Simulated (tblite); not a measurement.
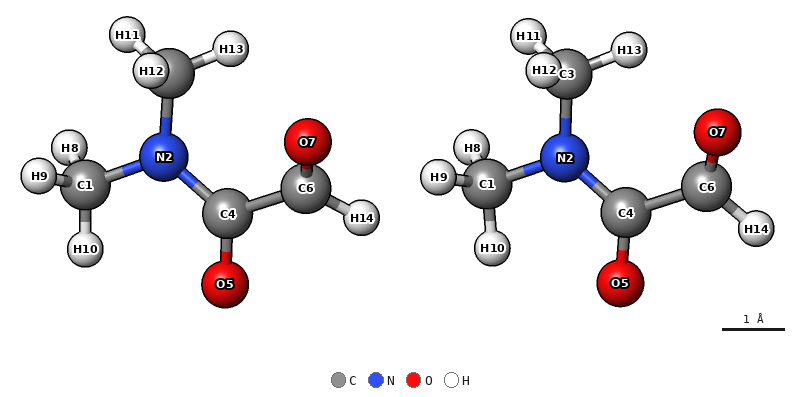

Two geometries of C$_{4}$H$_{7}$NO$_{2}$, drawn at one scale. One is the start of a relaxation, the other its converged end. Style: ball-and-stick. Shown at a tilt.

These are results of GFN2-xTB geometry optimisation, gas phase (tblite 0.8.0), not measurements. 

> Which one is relaxed?

The right one is the relaxed one. The largest move after the best rigid fit is that of O7, 0.32 Å. By element the largest moves are O 0.32 Å, H 0.20 Å, C 0.07 Å, N 0.04 Å. Near-neighbour distances that change, for instance: N2–C4 1.396 → 1.346 Å, C6–O7 1.223 → 1.200 Å, C3–H11 1.107 → 1.091 Å, C4–O5 1.232 → 1.223 Å. Among the angles between lasting bonds that change: N2–C1–H10 113.2° → 108.4°, C4–C6–O7 123.6° → 127.6°, C4–C6–H14 113.5° → 110.1°. After 53 geometry steps the energy has fallen by 0.148 eV.

Timing: the GFN2-xTB geometry optimisation behind this (14 atoms in its input) took 0.17 s (wall time) on one thread of Intel Xeon 6975P-C, with a peak memory of 0.18 GiB. The host was shared, so the time is rough.
